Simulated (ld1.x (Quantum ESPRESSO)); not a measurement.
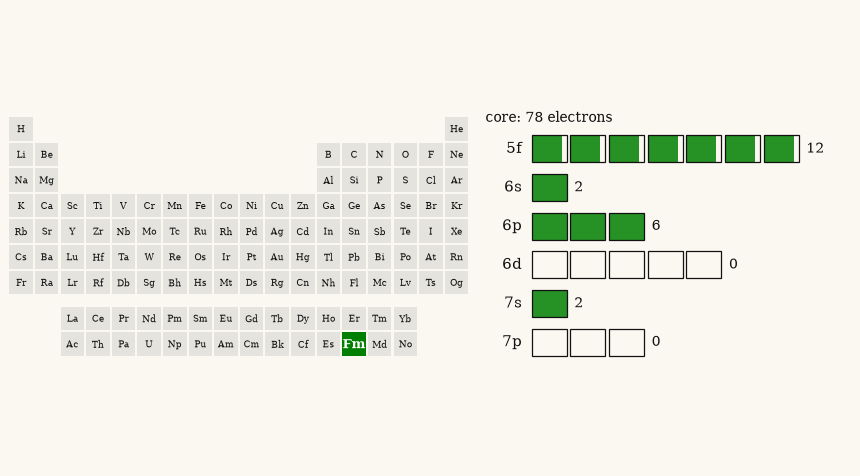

Figure 1. Left, the place of fermium in the periodic table; right, the valence shells of the reference configuration: a box for each of the 2l + 1 orbitals, shaded by the share of the shell that is filled, with the electron count at the right.

**Pseudopotential generation, with input and output: Fm**

System: fermium (Fm, Z = 100), core [Xe] 4f14 5d10, reference valence 5f12 6s2 6p6 6d0 7s2 7p0, valence charge 22.
Method: TM potential, LDA (PZ), scalar-relativistic, made with ld1.x (Quantum ESPRESSO) 7.5.

## Input file
```
 &input
   title='Fm', zed=100., rel=1, dft='PZ', iswitch=3,
   config='[Rn] 5f12 6d0 7s2 7p0',
   nld=4, rlderiv=4.30, eminld=-6.0, emaxld=5.0, deld=0.02
 /
 &inputp
   pseudotype=2, tm=.true., lloc=-2, rcloc=2.00,
   nlcc=.false.,
   file_pseudopw='Fm.UPF', file_wfcaegen='ae.wfc', file_wfcncgen='nc.wfc', file_beta='beta', file_chi='chi'
 /
4
6S  1  0   2.00   0.00  1.30  1.30  0.0
6P  2  1   6.00   0.00  1.95  1.95  0.0
6D  3  2   0.00   0.00  3.95  3.95  0.0
5F  4  3  12.00   0.00  1.45  1.45  0.0
 &test
   configts(1)='5f12 6s2 6p6 6d0 7s2 7p0'
 /
```

Command:
```bash
ld1.x < Fm.in > Fm.out
```

## Log
```
     Program LD1 v.7.5
     --------------------------- All-electron run ----------------------------

     Fm
     scalar relativistic calculation

     atomic number is100.00
     dft =PZ   lsd =0 sic =0 latt =0  beta=0.20 tr2=1.0E-14
     Exchange-correlation= PZ
                           (   1   1   0   0   0   0   0)
     mesh =1297 r(mesh) =  98.97129 a.u. xmin = -7.00 dx = 0.01250
     1 Ry =  13.60569312 eV, c = 137.03599908

     n l     nl                  e(Ry)          e(Ha)          e(eV)
     1 0     1S 1( 2.00)    -10502.1948     -5251.0974   -142889.6391
     2 0     2S 1( 2.00)     -2029.2836     -1014.6418    -27609.8098
     2 1     2P 1( 6.00)     -1627.1967      -813.5983    -22139.1385
     3 0     3S 1( 2.00)      -525.4735      -262.7367     -7149.4312
     3 1     3P 1( 6.00)      -416.1347      -208.0674     -5661.8017
     4 0     4S 1( 2.00)      -140.0004       -70.0002     -1904.8025
     4 1     4P 1( 6.00)      -104.4663       -52.2331     -1421.3358
     3 2     3D 1(10.00)      -334.1395      -167.0697     -4546.1991
     5 0     5S 1( 2.00)       -32.1570       -16.0785      -437.5185
     5 1     5P 1( 6.00)       -20.7322       -10.3661      -282.0754
     4 2     4D 1(10.00)       -73.2527       -36.6264      -996.6541
     6 0     6S 1( 2.00)        -4.4360        -2.2180       -60.3554
     5 2     5D 1(10.00)       -10.0329        -5.0165      -136.5049
     4 3     4F 1(14.00)       -41.6592       -20.8296      -566.8023
     6 1     6P 1( 6.00)        -1.8467        -0.9234       -25.1259
     5 3     5F 1(12.00)        -0.3770        -0.1885        -5.1296
     6 2     6D 1( 0.00)        -0.0495        -0.0248        -0.6735
     7 0     7S 1( 2.00)        -0.3133        -0.1567        -4.2628
     7 1     7P 1( 0.00)        -0.0651        -0.0326        -0.8859

     final scf error:  3.7E-15 reached in  25 iterations

     Etot =  -69433.738031 Ry,  -34716.869016 Ha, -944694.132033 eV

     Ekin =   85305.246254 Ry,   42652.623127 Ha, 1160637.002319 eV
     Encl = -179202.865757 Ry,  -89601.432878 Ha,-2438179.198246 eV
     Eh   =   25532.662393 Ry,   12766.331196 Ha,  347389.569129 eV
     Exc  =   -1068.780922 Ry,    -534.390461 Ha,  -14541.505234 eV

     normalization and overlap integrals

     s(1S/1S) =  1.000000  <r> =   0.0120  <r2> =    0.0002  r(max) =   0.0069
     s(2S/2S) =  1.000000  <r> =   0.0502  <r2> =    0.0030  r(max) =   0.0421
     s(2P/2P) =  1.000000  <r> =   0.0481  <r2> =    0.0028  r(max) =   0.0372
     s(3S/3S) =  1.000000  <r> =   0.1300  <r2> =    0.0194  r(max) =   0.1203
     s(3P/3P) =  1.000000  <r> =   0.1364  <r2> =    0.0216  r(max) =   0.1249
     s(4S/4S) =  1.000000  <r> =   0.2792  <r2> =    0.0879  r(max) =   0.2678
     s(4P/4P) =  1.000000  <r> =   0.3050  <r2> =    0.1055  r(max) =   0.2886
     s(3D/3D) =  1.000000  <r> =   0.1247  <r2> =    0.0182  r(max) =   0.1023
     s(5S/5S) =  1.000000  <r> =   0.5656  <r2> =    0.3576  r(max) =   0.5392
     s(5P/5P) =  1.000000  <r> =   0.6430  <r2> =    0.4642  r(max) =   0.6110
     s(4D/4D) =  1.000000  <r> =   0.3151  <r2> =    0.1141  r(max) =   0.2922
     s(6S/6S) =  1.000000  <r> =   1.2498  <r2> =    1.7481  r(max) =   1.1415
     s(5D/5D) =  1.000000  <r> =   0.7432  <r2> =    0.6275  r(max) =   0.6753
     s(4F/4F) =  1.000000  <r> =   0.3047  <r2> =    0.1078  r(max) =   0.2484
     s(6P/6P) =  1.000000  <r> =   1.6116  <r2> =    2.9428  r(max) =   1.3942
     s(5F/5F) =  1.000000  <r> =   1.1257  <r2> =    1.6002  r(max) =   0.8248
     s(6D/6D) =  1.000000  <r> =   4.0126  <r2> =   20.9049  r(max) =   2.4165
     s(7S/7S) =  1.000000  <r> =   3.7941  <r2> =   16.4160  r(max) =   3.1419
     s(7P/7P) =  1.000000  <r> =   6.1768  <r2> =   44.3178  r(max) =   4.9895

     ------------------------ End of All-electron run ------------------------

     --------------------- Generating NC pseudopotential ---------------------

      Generating local potential from pseudized AE potential:
      Matching radius rcloc =   2.0000
      Enforcing V''(0)=0 (lloc=-2)

      Local pseudo, rcloc= 2.003 Estimated cut-off energy=     8.11 Ry

      Wfc   6S  rcut= 1.310  Using Troullier-Martins method

      Wfc   6P  rcut= 1.954  Using Troullier-Martins method

      Wfc   6D  rcut= 3.935  Using Troullier-Martins method

      Wfc   5F  rcut= 1.447  Using Troullier-Martins method

     ------------------- End of pseudopotential generation -------------------

     --------------------------- All-electron run ----------------------------

     Fm
     scalar relativistic calculation

     atomic number is100.00
     dft =PZ   lsd =0 sic =0 latt =0  beta=0.20 tr2=1.0E-14
     Exchange-correlation= PZ
                           (   1   1   0   0   0   0   0)
     mesh =1297 r(mesh) =  98.97129 a.u. xmin = -7.00 dx = 0.01250
     1 Ry =  13.60569312 eV, c = 137.03599908

     n l     nl                  e(Ry)          e(Ha)          e(eV)
     1 0     1S 1( 2.00)    -10502.1948     -5251.0974   -142889.6391
     2 0     2S 1( 2.00)     -2029.2836     -1014.6418    -27609.8098
     2 1     2P 1( 6.00)     -1627.1967      -813.5983    -22139.1385
     3 0     3S 1( 2.00)      -525.4735      -262.7367     -7149.4312
     3 1     3P 1( 6.00)      -416.1347      -208.0674     -5661.8017
     4 0     4S 1( 2.00)      -140.0004       -70.0002     -1904.8025
     4 1     4P 1( 6.00)      -104.4663       -52.2331     -1421.3358
     3 2     3D 1(10.00)      -334.1395      -167.0697     -4546.1991
     5 0     5S 1( 2.00)       -32.1570       -16.0785      -437.5185
     5 1     5P 1( 6.00)       -20.7322       -10.3661      -282.0754
     4 2     4D 1(10.00)       -73.2527       -36.6264      -996.6541
     6 0     6S 1( 2.00)        -4.4360        -2.2180       -60.3554
     5 2     5D 1(10.00)       -10.0329        -5.0165      -136.5049
     4 3     4F 1(14.00)       -41.6592       -20.8296      -566.8023
     6 1     6P 1( 6.00)        -1.8467        -0.9234       -25.1259
     5 3     5F 1(12.00)        -0.3770        -0.1885        -5.1296
     6 2     6D 1( 0.00)        -0.0495        -0.0248        -0.6735
     7 0     7S 1( 2.00)        -0.3133        -0.1567        -4.2628
     7 1     7P 1( 0.00)        -0.0651        -0.0326        -0.8859

     final scf error:  3.7E-15 reached in  25 iterations

     Etot =  -69433.738031 Ry,  -34716.869016 Ha, -944694.132033 eV

     Ekin =   85305.246254 Ry,   42652.623127 Ha, 1160637.002319 eV
     Encl = -179202.865757 Ry,  -89601.432878 Ha,-2438179.198246 eV
     Eh   =   25532.662393 Ry,   12766.331196 Ha,  347389.569129 eV
     Exc  =   -1068.780922 Ry,    -534.390461 Ha,  -14541.505234 eV

     normalization and overlap integrals

     s(1S/1S) =  1.000000  <r> =   0.0120  <r2> =    0.0002  r(max) =   0.0069
     s(2S/2S) =  1.000000  <r> =   0.0502  <r2> =    0.0030  r(max) =   0.0421
     s(2P/2P) =  1.000000  <r> =   0.0481  <r2> =    0.0028  r(max) =   0.0372
     s(3S/3S) =  1.000000  <r> =   0.1300  <r2> =    0.0194  r(max) =   0.1203
     s(3P/3P) =  1.000000  <r> =   0.1364  <r2> =    0.0216  r(max) =   0.1249
     s(4S/4S) =  1.000000  <r> =   0.2792  <r2> =    0.0879  r(max) =   0.2678
     s(4P/4P) =  1.000000  <r> =   0.3050  <r2> =    0.1055  r(max) =   0.2886
     s(3D/3D) =  1.000000  <r> =   0.1247  <r2> =    0.0182  r(max) =   0.1023
     s(5S/5S) =  1.000000  <r> =   0.5656  <r2> =    0.3576  r(max) =   0.5392
     s(5P/5P) =  1.000000  <r> =   0.6430  <r2> =    0.4642  r(max) =   0.6110
     s(4D/4D) =  1.000000  <r> =   0.3151  <r2> =    0.1141  r(max) =   0.2922
     s(6S/6S) =  1.000000  <r> =   1.2498  <r2> =    1.7481  r(max) =   1.1415
     s(5D/5D) =  1.000000  <r> =   0.7432  <r2> =    0.6275  r(max) =   0.6753
     s(4F/4F) =  1.000000  <r> =   0.3047  <r2> =    0.1078  r(max) =   0.2484
     s(6P/6P) =  1.000000  <r> =   1.6116  <r2> =    2.9428  r(max) =   1.3942
     s(5F/5F) =  1.000000  <r> =   1.1257  <r2> =    1.6002  r(max) =   0.8248
     s(6D/6D) =  1.000000  <r> =   4.0126  <r2> =   20.9049  r(max) =   2.4165
     s(7S/7S) =  1.000000  <r> =   3.7941  <r2> =   16.4160  r(max) =   3.1419
     s(7P/7P) =  1.000000  <r> =   6.1768  <r2> =   44.3178  r(max) =   4.9895

     ------------------------ End of All-electron run ------------------------

     Computing logarithmic derivative in   4.32149

       Warning: n=4, l=3 expected 0 nodes, found 1
       Setting wfc to zero for this iteration
       (This warning will only be printed once per wavefunction)

       Warning: n=1, l=0 expected 0 nodes, found 1
       Setting wfc to zero for this iteration
       (This warning will only be printed once per wavefunction)

       Warning: n=2, l=1 expected 0 nodes, found 1
       Setting wfc to zero for this iteration
       (This warning will only be printed once per wavefunction)

       Warning: n=2, l=0 expected 1 nodes, found 2
       Setting wfc to zero for this iteration
       (This warning will only be printed once per wavefunction)

 %%%%%%%%%%%%%%%%%%%%%%%%%%%%%%%%%%%%%%%%%%%%%%%%%%%%%%%%%%%%%%%%%%%%%%%%%%%%%%
     Error in routine run_pseudo (1):
     Errors in PS-KS equation
 %%%%%%%%%%%%%%%%%%%%%%%%%%%%%%%%%%%%%%%%%%%%%%%%%%%%%%%%%%%%%%%%%%%%%%%%%%%%%%

     stopping ...
```

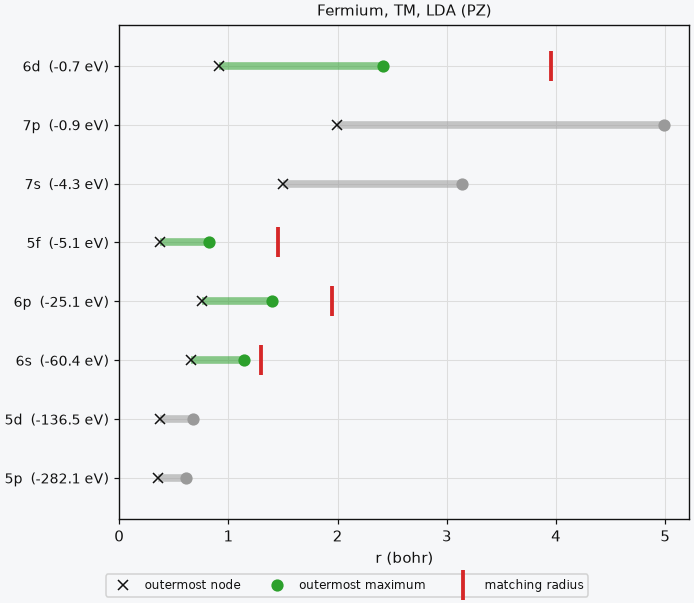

Figure 2. Outer shells of the all-electron reference atom: each bar runs from the outermost node (or the nucleus) to the outermost maximum of u(r); the tick is the radius chosen for the pseudo-wave. Shells without a tick have no pseudo-wave of their own. Levels, nodes and maxima are from ld1.x, scalar-relativistic.

- Radii against the shells: 6s: 1.30 bohr, outside the maximum; 6p: 1.95 bohr, outside the maximum; 5f: 1.45 bohr, outside the maximum; 6d: 3.95 bohr, outside the maximum.

## What the run reported

| quantity | value |
| --- | --- |
| outcome | ended with an error |
| hardware | 1 CPU thread, shared host |
| wall time | 0.73 s |

## What went wrong

The generator stopped with the message “run_pseudo: Errors in PS-KS equation”. In words: the pseudo-atom solver did not find the valence states with the expected number of nodes, which is the usual sign of a ghost state.
